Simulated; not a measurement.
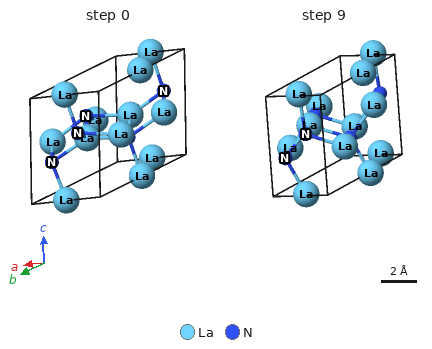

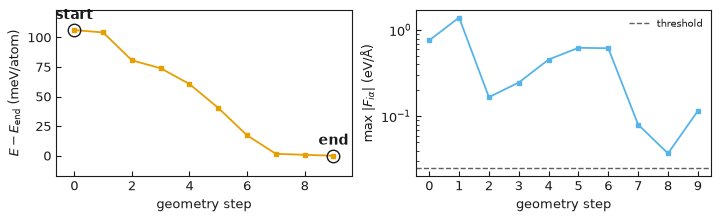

First and last geometry of a relaxation of crystalline La$_{3}$N$_{2}$ (a generated structure, set up in P1) (coarse preliminary run), with the history of the run. The picture is a ball-and-stick view of the cell of the calculation, seen from a free direction.

Theory: DFT PBE, scalar-relativistic, plane waves, PAW. Settings: plane-wave cutoff 420 eV; k-point mesh 4 × 4 × 4; occupations gaussian; smearing width 0.2 eV; no spin polarisation; cell and atoms relaxed; force threshold 0.025 eV/Å; at most 60 steps.

> Did the run converge, and what did it change?

The run was cut off at its time limit before the relaxation converged, so the last structure is only a point on the way. Over 9 geometry steps the energy falls by 106 meV per atom. The largest force component goes from 0.76 to 0.12 eV/Å. The pressure goes from 1.60 to −0.08 GPa. The atom that moves furthest relative to the cell is a La atom (0.74 Å roughly along [2 0 3]). Largest moves by element: La 0.74 Å, N 0.27 Å. The drawn cell changes as follows: a 6.796 → 6.760 Å (−0.5 %), b 6.779 → 6.760 Å (−0.3 %), c 7.162 → 7.027 Å (−1.9 %), α 88.9° → 80.9°, β 118.6° → 119.5°, γ 92.0° → 108.7°; the volume changes by −8.5 %. Some distances before and after: La–N 2.494 → 2.939 Å, La–N 2.458 → 2.874 Å, La–N 2.577 → 2.917 Å, La–La 3.312 → 3.621 Å. Among the angles between lasting bonds that change: La–N–La 146.2° → 110.0°, N–La–N 146.1° → 110.1°, N–La–N 142.1° → 177.9°. The space group stays P1 (No. 1).

| step | E − E(0), meV/atom | largest force component, eV/Å | pressure, GPa | volume, Å³/atom |
| --- | --- | --- | --- | --- |
| 0 | 0.00 | 0.7615 | 1.60 | 28.941 |
| 1 | -1.98 | 1.4016 | -0.53 | 29.861 |
| 2 | -25.53 | 0.1673 | 0.09 | 29.283 |
| 3 | -32.26 | 0.2468 | 0.08 | 29.002 |
| 4 | -45.59 | 0.4564 | -0.22 | 28.630 |
| 5 | -65.81 | 0.6245 | -0.83 | 27.805 |
| 6 | -88.97 | 0.6173 | -0.39 | 26.848 |
| 7 | -104.57 | 0.0804 | -0.23 | 26.855 |
| 8 | -105.41 | 0.0372 | -0.13 | 26.729 |
| 9 | -106.19 | 0.1156 | -0.08 | 26.471 |

Time and hardware: the PBE cell relaxation behind this (10 atoms in its input) was stopped at its time limit after 6 min of wall time on one thread of Intel Xeon 6975P-C (Granite Rapids), with a peak memory of 0.84 GiB. Launch command: `dft run input.yaml --threads 1 --pin off --max-ram 2560MiB --backend cpu --events-out ev --progress --plain --runs-dir out`. The host was shared, so the time is rough. The program was a development build.
